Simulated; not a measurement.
```xyz
6

C     0.2842   -0.1182   -0.5849
F     1.0061   -0.7544   -1.6010
F    -1.2509   -0.3833    1.5759
Si   -0.5325   -1.4457    0.5644
H     0.9664    0.5388   -0.0201
H    -0.4735    0.5389   -1.0432
```

Geometry: B3LYP/6-31G*.

Computed with an electronic-structure code, isolated molecule in a Gaussian basis; Kohn-Sham density functional theory, functional PBE0.

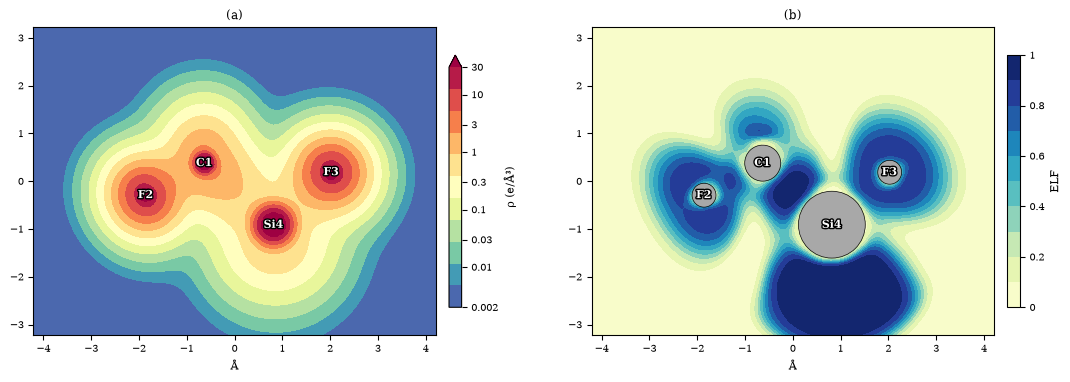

CH₂F₂Si (SMILES FC[Si]F). (a) total electron density; (b) ELF on the plane of atoms F2, C1 and Si4. Grey discs cover the atomic cores in the ELF map.

Question: Read the bonding off the picture.

Answer:
- The plane passes through C, F and Si nuclei.
- C–F (1.40 Å): ρ at the midpoint is about 2 e/Å³, with its minimum of 1.6 e/Å³ about 0.5 Å from C; the ELF peaks at about 0.80 between the atoms; a polar covalent bond.
- Si–F (1.63 Å): ρ is about 1.1 e/Å³ halfway; the ELF peaks at about 0.85 in the valence shell of F, 0.6 Å from its nucleus, and is about 0.50 at the midpoint.
- C–Si (1.94 Å): the density is about 0.93 e/Å³ at the midpoint; the ELF peaks at about 1 between the atoms; localised, covalent bonding.
- The ELF also peaks beside Si4, F2 and F3, away from the bonds: lone-pair regions.

Timing: the run behind this (6 atoms in its input) needed 6 s (wall time) on one thread of Arm Neoverse V1. Launch command: `dft run input.yaml --threads 1 --pin off --max-ram 2610MiB --events-out events.jsonl --progress --plain --runs-dir runs`. The host was shared with other jobs. The program was a development build.
